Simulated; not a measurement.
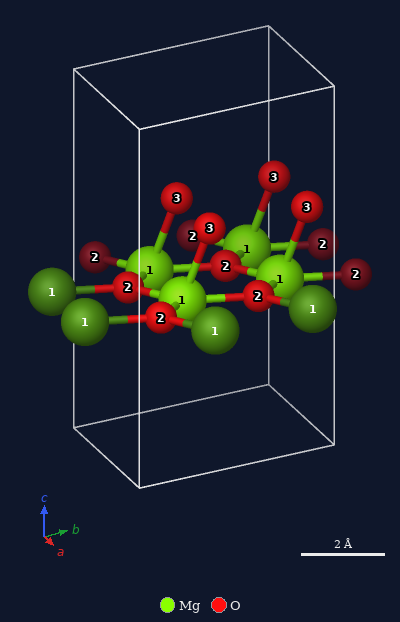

Figure 1. The structure as given in the input (ball-and-stick view of the 2 × 2 repeat of the cell, with the vacuum cut short, seen slightly off an axis; neighbours outside the cell are drawn fainter; atoms are numbered from 1 in the order of the input). An atom can appear more than once, as a periodic image.

**Geometry relaxation of MgO$_{2}$ (part 1 of 2)**

MgO$_{2}$ (slab, 3 atoms in the cell), computed with DFT PBE+D3(BJ), scalar-relativistic, plane waves, PAW, PAW set soft_1, spin-polarised.

The input holds or restrains some coordinates. Forces given for the steps count only the free coordinates. Figures and captions count atoms from 1; the log counts them from 0 in places.

**The program's output**
```
Engine: dft, x86_64-unknown-linux-gnu
Pseudopotentials: kind: paw
Pseudopotential: Mg, paw, valence charge 10, recommended cutoff 420 eV (normal), [file]
Pseudopotential: O, paw, valence charge 6, recommended cutoff 420 eV (normal), [file]
Functional definition: PBE
  parameter kappa = 0.804
  parameter beta = 0.06672455060314922
  exchange = pbe_x(kappa = kappa, mu = beta*pi^2/3)
  correlation = pbe_c(beta = beta)
Crystal: 3 atoms, lattice volume = 145.695 Å³
Basis set: ecut = 420 eV, 2907 PW (Γ), exchange–correlation on 48×48×216 points (8 copies of the dense FFT grid, shifted against one another)
Bands: 16, of which v1, the nominal top of the filled ones, is band 11 counted from 1 (10 counted from 0)
Symmetry: 2 space group operations
k-points: 25 of 81 (time reversal used)
Non-local potential: Mg, projectors of the file, l = 0: 3, l = 1: 2, l = 2: 1
Non-local potential: O, projectors of the file, l = 0: 2, l = 1: 2, l = 2: 1
PAW form: soft (Blöchl's): semilocal exchange-correlation on the pseudo side does not see the compensation charge
PAW one-centre angular grid: Mg, 110 points (default); XC on 64 Gauss nodes
PAW one-centre angular grid: O, 110 points (default); XC on 64 Gauss nodes
Initial density: superposition of atomic densities (neutral atoms: chi_scale 0, normalization atom)
Starting moments: Σ|m| = 2 μB on 1 of 3 sites
Initial wavefunctions: pseudopotential atomic-orbital guess
Functional: x = pbe(κ = 0.804, μ = 0.2195149727645171), c = pbe(β = 0.06672455060314922)
SCF iter   1: F=—  HF=-3058.665257 eV  |F-HF|=—  |Δ(HF+E_count)|=         —  Δρ=4.40e-2 (↑4.13e-2 ↓4.40e-2)  dr2=1.16e1  dr2_m=1.81e-1  M=2.000 μB ∫|m|=2.014 μB  β_m=1.00  ethr=3.10e-3  p=-0.000 e·Å  D=-3.55e-6 V/Å  ΔV_dip=0.00 eV  dr2_dipole=9.01e-3  V_vac-E_F(+/−)=8.51/8.51 eV  ⟨swp⟩=6.3  Hψ=4723  notcnv=0
efield: sawtooth ramp at fractional position 0.8012 (placed from the atoms, in the widest stretch of the axis that holds none; the zero of the levels goes with the place), width 0.0400; the density the first Hamiltonian is built on has a dipole p = -0.000 e·Å; the dipole correction subtracts the counter field D = -3.55e-6 V/Å, which shifts the + side's vacuum level by +0.00 eV against the − side's; the planar-averaged density in the ramp window peaks in size at 6.3e-6 e/Å³
preconditioner: auto → none  [insulator: Δε(μ)=0.126 eV  Ē_g=13.006 eV  σ=0.050 eV  W_gap=0.91  n_scr=8 (ndim 8)  ℏωp=10.7 eV  f_vac=0.647  D(μ)=0.31/eV (n_scr^D=2)  ε∞_Penn≈1.7]
SCF iter   2: F=—  HF=-3057.296112 eV  |F-HF|=—  |Δ(HF+E_count)|=    1.37e0  Δρ=8.89e-2 (↑4.23e-2 ↓8.89e-2)  dr2=3.41e1  dr2_m=2.10e0  M=0.500 μB ∫|m|=0.721 μB  β_m=0.30  ethr=3.10e-3  p=0.036 e·Å  D=4.49e-2 V/Å  ΔV_dip=-0.70 eV  dr2_dipole=5.32e0  V_vac-E_F(+/−)=6.89/7.59 eV  ⟨swp⟩=3.1  Hψ=2031  notcnv=0  defer=25  κ⁻¹=1.0e0(r=1)
SCF iter   3: F=—  HF=-3056.492203 eV  |F-HF|=—  |Δ(HF+E_count)|=   8.04e-1  Δρ=2.89e-2 (↑1.35e-2 ↓2.89e-2)  dr2=3.06e0  dr2_m=2.35e-1  M=2.000 μB ∫|m|=2.019 μB  β_m=1.00  ethr=3.10e-3  p=-0.238 e·Å  D=-2.96e-1 V/Å  ΔV_dip=4.58 eV  dr2_dipole=2.30e-1  V_vac-E_F(+/−)=8.53/3.95 eV  ⟨swp⟩=3.5  Hψ=1930  notcnv=0  defer=26  κ⁻¹=1.9e-2(r=2)
SCF iter   4: F=—  HF=-3056.213176 eV  |F-HF|=—  |Δ(HF+E_count)|=   2.79e-1  Δρ=1.42e-2 (↑1.25e-2 ↓1.42e-2)  dr2=1.56e0  dr2_m=6.56e-3  M=2.000 μB ∫|m|=2.030 μB  β_m=0.30  ethr=3.10e-3  p=-0.229 e·Å  D=-2.85e-1 V/Å  ΔV_dip=4.41 eV  dr2_dipole=1.74e-1  V_vac-E_F(+/−)=8.08/3.67 eV  ⟨swp⟩=2.1  Hψ=1400  notcnv=0  defer=36  κ⁻¹=2.4e-4(r=3)
SCF iter   5: F=—  HF=-3056.047933 eV  |F-HF|=—  |Δ(HF+E_count)|=   1.65e-1  Δρ=1.94e-2 (↑5.59e-3 ↓1.94e-2)  dr2=7.16e-1  dr2_m=1.96e-1  M=2.000 μB ∫|m|=2.041 μB  β_m=0.30  ethr=3.10e-3  p=-0.120 e·Å  D=-1.49e-1 V/Å  ΔV_dip=2.31 eV  dr2_dipole=1.22e-1  V_vac-E_F(+/−)=7.44/5.13 eV  ⟨swp⟩=2.7  Hψ=1679  notcnv=0  defer=43  κ⁻¹=8.1e-5(r=4)
SCF iter   6: F=—  HF=-3056.052571 eV  |F-HF|=—  |Δ(HF+E_count)|=   4.64e-3  Δρ=1.05e-2 (↑3.20e-3 ↓1.05e-2)  dr2=2.00e-1  dr2_m=5.57e-2  M=2.000 μB ∫|m|=2.041 μB  β_m=1.00  ethr=3.10e-3  p=-0.152 e·Å  D=-1.89e-1 V/Å  ΔV_dip=2.93 eV  dr2_dipole=3.24e-2  V_vac-E_F(+/−)=7.60/4.68 eV  ⟨swp⟩=1.7  Hψ=1259  notcnv=0  defer=41  κ⁻¹=3.1e-5(r=5)
SCF iter   7: F=—  HF=-3056.057258 eV  |F-HF|=—  |Δ(HF+E_count)|=   4.69e-3  Δρ=3.27e-3 (↑3.27e-3 ↓2.60e-3)  dr2=4.71e-2  dr2_m=3.68e-3  M=2.000 μB ∫|m|=2.048 μB  β_m=1.00  ethr=9.11e-4  p=-0.180 e·Å  D=-2.24e-1 V/Å  ΔV_dip=3.47 eV  dr2_dipole=6.20e-3  V_vac-E_F(+/−)=7.72/4.26 eV  ⟨swp⟩=2.4  Hψ=1049  notcnv=0  defer=41  κ⁻¹=9.1e-7(r=6)
SCF iter   8: F=—  HF=-3056.061179 eV  |F-HF|=—  |Δ(HF+E_count)|=   3.92e-3  Δρ=2.36e-3 (↑1.80e-3 ↓2.36e-3)  dr2=2.35e-3  dr2_m=4.76e-3  M=2.000 μB ∫|m|=2.050 μB  β_m=1.00  ethr=2.14e-4  p=-0.189 e·Å  D=-2.35e-1 V/Å  ΔV_dip=3.64 eV  dr2_dipole=1.53e-4  V_vac-E_F(+/−)=7.71/4.08 eV  ⟨swp⟩=1.9  Hψ=1080  notcnv=0  defer=41  κ⁻¹=8.5e-7(r=7)
SCF iter   9: F=—  HF=-3056.066910 eV  |F-HF|=—  |Δ(HF+E_count)|=   5.73e-3  Δρ=1.12e-3 (↑2.14e-4 ↓1.12e-3)  dr2=3.04e-3  dr2_m=3.31e-4  M=2.000 μB ∫|m|=2.050 μB  β_m=1.00  ethr=1.07e-5  p=-0.185 e·Å  D=-2.30e-1 V/Å  ΔV_dip=3.57 eV  dr2_dipole=3.87e-4  V_vac-E_F(+/−)=7.64/4.08 eV  ⟨swp⟩=2.0  Hψ=1380  notcnv=0  defer=41  κ⁻¹=5.6e-7(r=8)
SCF iter  10: F=—  HF=-3056.070045 eV  |F-HF|=—  |Δ(HF+E_count)|=   3.14e-3  Δρ=1.08e-3 (↑4.99e-4 ↓1.08e-3)  dr2=7.36e-3  dr2_m=1.18e-4  M=2.000 μB ∫|m|=2.050 μB  β_m=1.20  ethr=1.07e-5  p=-0.187 e·Å  D=-2.32e-1 V/Å  ΔV_dip=3.60 eV  dr2_dipole=1.16e-3  V_vac-E_F(+/−)=7.65/4.05 eV  ⟨swp⟩=1.8  Hψ=823  notcnv=0  defer=41
Mixer restart at iter 10: flushing history
spin-set hold released at iteration 10 (site moments contracting): the magnetisation degrees of freedom join the quasi-Newton model from the next iteration; the mixer history was flushed
SCF iter  11: F=—  HF=-3056.072815 eV  |F-HF|=—  |Δ(HF+E_count)|=   2.77e-3  Δρ=2.84e-3 (↑4.07e-4 ↓2.84e-3)  dr2=2.19e-2  dr2_m=2.86e-3  M=2.000 μB ∫|m|=2.051 μB  β_m=1.20  ethr=1.07e-5  p=-0.174 e·Å  D=-2.16e-1 V/Å  ΔV_dip=3.35 eV  dr2_dipole=3.00e-3  V_vac-E_F(+/−)=7.60/4.25 eV  ⟨swp⟩=2.3  Hψ=1305  notcnv=0  defer=41  κ⁻¹=1.0e0(r=1)
density mixer auto → broyden: gapped, with few screened modes (density of states about μ 0.89 of a free-electron gas's, 8 screened modes)
SCF iter  12: F=—  HF=-3056.071136 eV  |F-HF|=—  |Δ(HF+E_count)|=   1.68e-3  Δρ=2.76e-4 (↑1.57e-4 ↓2.76e-4)  dr2=2.29e-4  dr2_m=1.85e-5  M=2.000 μB ∫|m|=2.051 μB  β_m=1.20  ethr=1.07e-5  p=-0.181 e·Å  D=-2.25e-1 V/Å  ΔV_dip=3.49 eV  dr2_dipole=2.48e-5  V_vac-E_F(+/−)=7.63/4.14 eV  ⟨swp⟩=2.2  Hψ=1312  notcnv=0  defer=41  κ⁻¹=1.7e-3(r=2)
SCF iter  13: F=—  HF=-3056.071772 eV  |F-HF|=—  |Δ(HF+E_count)|=   6.37e-4  Δρ=1.48e-4 (↑8.35e-5 ↓1.48e-4)  dr2=3.59e-5  dr2_m=2.92e-6  M=2.000 μB ∫|m|=2.051 μB  β_m=1.20  ethr=1.04e-6  p=-0.182 e·Å  D=-2.26e-1 V/Å  ΔV_dip=3.50 eV  dr2_dipole=2.56e-6  V_vac-E_F(+/−)=7.62/4.12 eV  ⟨swp⟩=1.5  Hψ=1035  notcnv=0  defer=41  κ⁻¹=1.2e-4(r=3)
SCF iter  14: F=—  HF=-3056.072205 eV  |F-HF|=—  |Δ(HF+E_count)|=   4.33e-4  Δρ=1.39e-4 (↑7.09e-5 ↓1.39e-4)  dr2=2.07e-5  dr2_m=2.00e-6  M=2.000 μB ∫|m|=2.052 μB  β_m=1.20  ethr=7.10e-8  p=-0.182 e·Å  D=-2.26e-1 V/Å  ΔV_dip=3.50 eV  dr2_dipole=3.90e-7  V_vac-E_F(+/−)=7.62/4.12 eV  ⟨swp⟩=10.3  Hψ=4799  notcnv=0  κ⁻¹=9.4e-6(r=4)
SCF iter  15: F=—  HF=-3056.072316 eV  |F-HF|=—  |Δ(HF+E_count)|=   1.11e-4  Δρ=1.04e-4 (↑6.26e-5 ↓1.04e-4)  dr2=1.26e-5  dr2_m=6.97e-7  M=2.000 μB ∫|m|=2.052 μB  β_m=1.20  ethr=7.10e-8  p=-0.182 e·Å  D=-2.25e-1 V/Å  ΔV_dip=3.49 eV  dr2_dipole=1.41e-7  V_vac-E_F(+/−)=7.61/4.12 eV  ⟨swp⟩=6.0  Hψ=3293  notcnv=0  κ⁻¹=7.3e-6(r=5)
SCF iter  16: F=—  HF=-3056.072462 eV  |F-HF|=—  |Δ(HF+E_count)|=   1.46e-4  Δρ=2.56e-5 (↑1.37e-5 ↓2.56e-5)  dr2=9.64e-7  dr2_m=3.09e-7  M=2.000 μB ∫|m|=2.052 μB  β_m=1.20  ethr=5.71e-8  p=-0.181 e·Å  D=-2.25e-1 V/Å  ΔV_dip=3.49 eV  dr2_dipole=1.16e-7  V_vac-E_F(+/−)=7.60/4.12 eV  ⟨swp⟩=7.1  Hψ=3650  notcnv=0  κ⁻¹=1.4e-6(r=6)
SCF iter  17: F=-3056.072472 eV  HF=-3056.072472 eV  |F-HF|=1.25e-7  |Δ(HF+E_count)|=   9.69e-6  Δρ=3.25e-6 (↑1.98e-6 ↓3.25e-6)  dr2=1.78e-8  dr2_m=3.76e-9  M=2.000 μB ∫|m|=2.052 μB  ethr=4.38e-9  p=-0.181 e·Å  D=-2.25e-1 V/Å  ΔV_dip=3.49 eV  dr2_dipole=4.92e-10  V_vac-E_F(+/−)=7.60/4.12 eV  ⟨swp⟩=2.6  Hψ=2950  notcnv=0
SCF 1 converged in 17 iterations: F = -3056.072472 eV  dr2 = 1.78e-8
  greatest PAW one-centre occupation: 1.000 electrons in one spin orbital (limit 2), on the Mg atom at site 0 (counted from 0), in its partial waves of l = 1
relax step   1: F+E_penalty+E_count = -3056.07247188 eV  Δ(F+E_penalty+E_count) = +0.000e0 eV  max|allowed force component| = 3.219e-1 eV/Å  Δτ_max = 0.0000 Å  (17 SCF iters, dr2 threshold 1.56e-5 eV, accepted)
Initial density: handed on by an earlier stage of this run
Starting moments: Σ|m| = 2 μB on 1 of 3 sites; this step starts from the density that it was given
Initial wavefunctions: those handed on with the density
iter 1 solved again at ethr=4.99e-5 eV; its pass at ethr=3.10e-3 eV (dr2=1.10e-2 eV) is discarded
SCF iter   1: F=—  HF=-3056.074712 eV  |F-HF|=—  |Δ(HF+E_count)|=         —  Δρ=4.72e-3 (↑4.45e-4 ↓4.72e-3)  dr2=1.09e-2  dr2_m=8.04e-3  M=2.000 μB ∫|m|=2.051 μB  β_m=1.20  ethr=4.99e-5  p=-0.181 e·Å  D=-2.25e-1 V/Å  ΔV_dip=3.49 eV  dr2_dipole=5.25e-4  V_vac-E_F(+/−)=7.63/4.15 eV  ⟨swp⟩=1.0  Hψ=2989  notcnv=0  defer=42
efield: sawtooth ramp at fractional position 0.8012 (handed on by an earlier solve), width 0.0400; the density the first Hamiltonian is built on has a dipole p = -0.181 e·Å; the dipole correction subtracts the counter field D = -2.25e-1 V/Å, which shifts the + side's vacuum level by +3.49 eV against the − side's; the planar-averaged density in the ramp window peaks in size at 6.6e-6 e/Å³
preconditioner: auto → none  [insulator: Δε(μ)=0.691 eV  Ē_g=12.443 eV  σ=0.050 eV  W_gap=1.00  n_scr=8 (ndim 8)  ℏωp=11.5 eV  f_vac=0.681  D(μ)=0.00/eV (n_scr^D=0)  ε∞_Penn≈1.9]
SCF iter   2: F=—  HF=-3056.083399 eV  |F-HF|=—  |Δ(HF+E_count)|=   8.69e-3  Δρ=2.36e-3 (↑1.68e-3 ↓2.36e-3)  dr2=1.22e-2  dr2_m=1.44e-3  M=2.000 μB ∫|m|=2.052 μB  β_m=1.20  ethr=4.97e-5  p=-0.190 e·Å  D=-2.36e-1 V/Å  ΔV_dip=3.66 eV  dr2_dipole=1.46e-3  V_vac-E_F(+/−)=7.65/3.99 eV  ⟨swp⟩=2.2  Hψ=1280  notcnv=0  defer=42  κ⁻¹=1.0e0(r=1)
density mixer auto → broyden: gapped, with few screened modes (density of states about μ 0.83 of a free-electron gas's, 8 screened modes)
SCF iter   3: F=—  HF=-3056.082490 eV  |F-HF|=—  |Δ(HF+E_count)|=   9.08e-4  Δρ=1.28e-3 (↑1.28e-3 ↓1.28e-3)  dr2=2.40e-3  dr2_m=1.77e-4  M=2.000 μB ∫|m|=2.052 μB  β_m=1.20  ethr=4.97e-5  p=-0.182 e·Å  D=-2.26e-1 V/Å  ΔV_dip=3.50 eV  dr2_dipole=8.47e-5  V_vac-E_F(+/−)=7.61/4.11 eV  ⟨swp⟩=2.2  Hψ=941  notcnv=0  defer=42  κ⁻¹=4.9e-2(r=2)
SCF iter   4: F=—  HF=-3056.082371 eV  |F-HF|=—  |Δ(HF+E_count)|=   1.19e-4  Δρ=7.98e-4 (↑7.17e-4 ↓7.98e-4)  dr2=5.79e-4  dr2_m=4.32e-6  M=2.000 μB ∫|m|=2.052 μB  β_m=1.20  ethr=1.09e-5  p=-0.183 e·Å  D=-2.28e-1 V/Å  ΔV_dip=3.53 eV  dr2_dipole=8.83e-9  V_vac-E_F(+/−)=7.60/4.08 eV  ⟨swp⟩=1.0  Hψ=982  notcnv=0  defer=42  κ⁻¹=6.1e-3(r=3)
SCF iter   5: F=—  HF=-3056.082484 eV  |F-HF|=—  |Δ(HF+E_count)|=   1.13e-4  Δρ=2.11e-4 (↑2.11e-4 ↓1.87e-4)  dr2=5.71e-5  dr2_m=1.52e-6  M=2.000 μB ∫|m|=2.052 μB  β_m=1.20  ethr=2.63e-6  p=-0.183 e·Å  D=-2.27e-1 V/Å  ΔV_dip=3.52 eV  dr2_dipole=2.67e-7  V_vac-E_F(+/−)=7.60/4.07 eV  ⟨swp⟩=2.1  Hψ=1007  notcnv=0  defer=42  κ⁻¹=4.2e-4(r=4)
SCF iter   6: F=—  HF=-3056.082498 eV  |F-HF|=—  |Δ(HF+E_count)|=   1.37e-5  Δρ=8.13e-5 (↑6.37e-5 ↓8.13e-5)  dr2=1.15e-5  dr2_m=4.14e-7  M=2.000 μB ∫|m|=2.052 μB  β_m=1.20  ethr=2.60e-7  p=-0.183 e·Å  D=-2.27e-1 V/Å  ΔV_dip=3.52 eV  dr2_dipole=8.29e-7  V_vac-E_F(+/−)=7.60/4.08 eV  ⟨swp⟩=2.2  Hψ=1039  notcnv=0  defer=42  κ⁻¹=1.7e-4(r=5)
SCF iter   7: F=-3056.082499 eV  HF=-3056.082499 eV  |F-HF|=5.55e-7  |Δ(HF+E_count)|=   1.64e-6  Δρ=2.83e-5 (↑2.83e-5 ↓2.78e-5)  dr2=1.63e-6  dr2_m=2.97e-8  M=2.000 μB ∫|m|=2.052 μB  ethr=2.94e-8  p=-0.183 e·Å  D=-2.28e-1 V/Å  ΔV_dip=3.53 eV  dr2_dipole=8.14e-8  V_vac-E_F(+/−)=7.61/4.08 eV  ⟨swp⟩=8.3  Hψ=3859  notcnv=0
SCF 2 converged in 7 iterations: F = -3056.082499 eV  dr2 = 1.63e-6
relax step   2: F+E_penalty+E_count = -3056.08249862 eV  Δ(F+E_penalty+E_count) = -1.003e-2 eV  max|allowed force component| = 2.361e-1 eV/Å  Δτ_max = 0.0356 Å  (7 SCF iters, dr2 threshold 6.47e-6 eV, accepted)
```

Run time: a run of the PBE+D3(BJ) relaxation behind this (3 atoms in its input) took 33 s on one thread of Intel Xeon Platinum 8488C (Sapphire Rapids), with a peak memory of 0.51 GiB. Launch command: `dft run input.yaml --threads 1 --pin off --max-ram 3072MiB --backend cpu --events-out ev --progress --plain --runs-dir out`. The host was shared, so the time is rough. The program was a development build.
